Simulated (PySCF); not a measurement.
CH7O2Si2 (SMILES [O]C[SiH2]O[SiH3]) (doublet)

```xyz
12

O     0.0955   -0.7453    1.2744
C     1.2457   -0.4922    0.7557
Si    0.8359    1.1011   -0.4580
O    -0.6141    0.6633   -0.9030
Si   -1.6988   -0.4686   -0.2606
H     1.6353   -1.2287    0.0351
H     2.0237   -0.1448    1.4476
H     1.7844    1.0291   -1.5577
H     0.8606    2.2710    0.4058
H    -2.1423   -0.0440    1.0528
H    -2.7874   -0.1411   -1.2023
H    -1.2374   -1.8006   -0.6159
```

Geometry: GFN2-xTB.

All numbers below come from UKS B3LYP, pcH-1 on C H O Si, non-relativistic, mean-field spin-orbit, GIAO (PySCF).

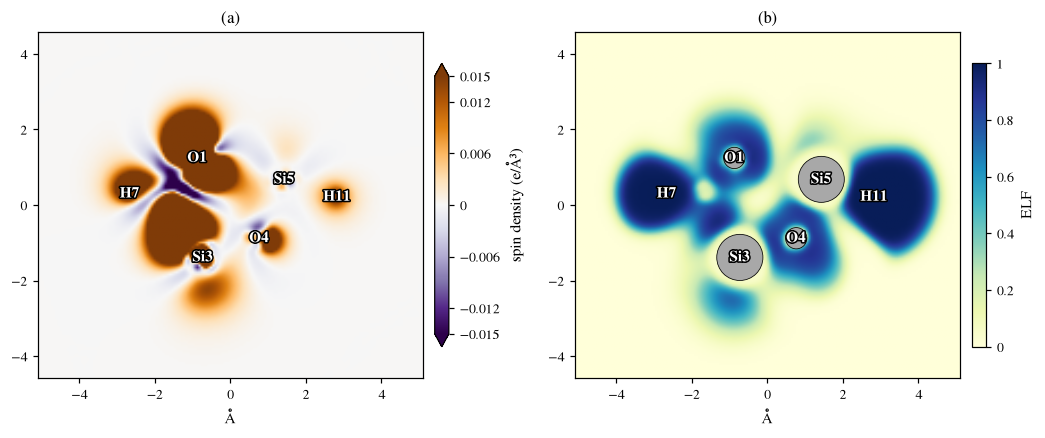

Figure 1. (a) spin density (α minus β); (b) electron localisation function on the plane of atoms O4, Si5 and H11. Grey discs cover the atomic cores in the ELF map.

Question: What does the map show?

Answer: Atoms in the plane: O, Si and H.
Si–O (1.58 Å): the ELF peaks at about 0.85 between the atoms, as expected for a polar covalent bond.
Si–O (1.69 Å): the ELF peaks at about 0.85 between the atoms, as expected for a shared but strongly polarised pair.
Si–H (1.48 Å): the ELF climbs to about 1 towards the hydrogen, as it does in any bond to H.
The ELF also peaks beside O4, away from the bonds: non-bonding electrons, paired or unpaired.
The unpaired spin (1 electron) lies mostly on O1 (about 0.5), Si3 (about 0.2) and C2 (about 0.2), in electrons by Hirshfeld's partition.

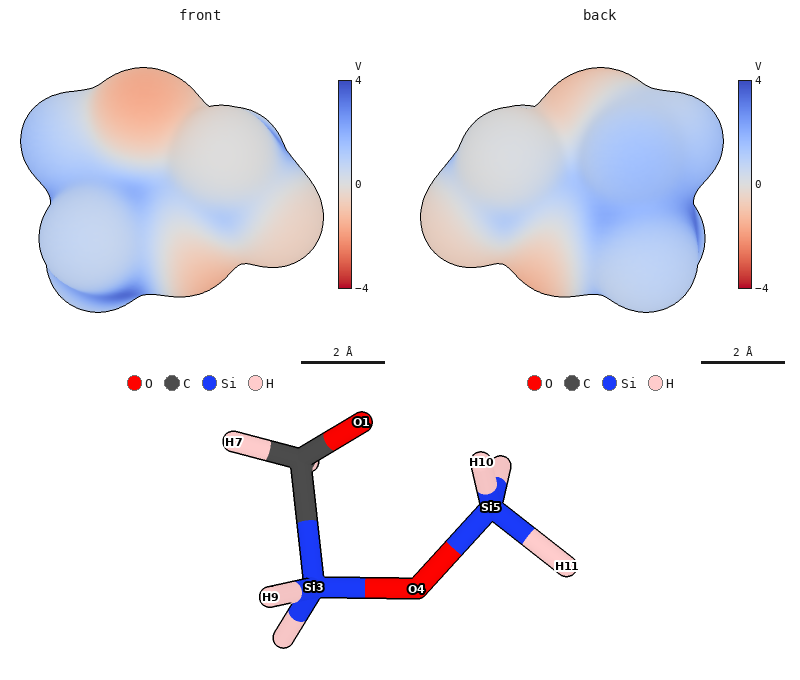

Figure 2. The molecular electrostatic potential painted on the density surface at 0.004 e/bohr³, seen from the front and from behind; red is negative and blue positive. The bare structure is drawn below in the same view.

Question: Describe the electrostatic potential map.

Answer: The most negative region (about −1.6 V) lies over O1, the most positive (about +3.1 V) over Si3. O1 is a likely acceptor of a hydrogen bond.

Timing: the PySCF run behind this (12 atoms in its input) took 44 s on one thread of Arm Neoverse V2, with a peak memory of 0.74 GiB. The host was shared with other jobs.
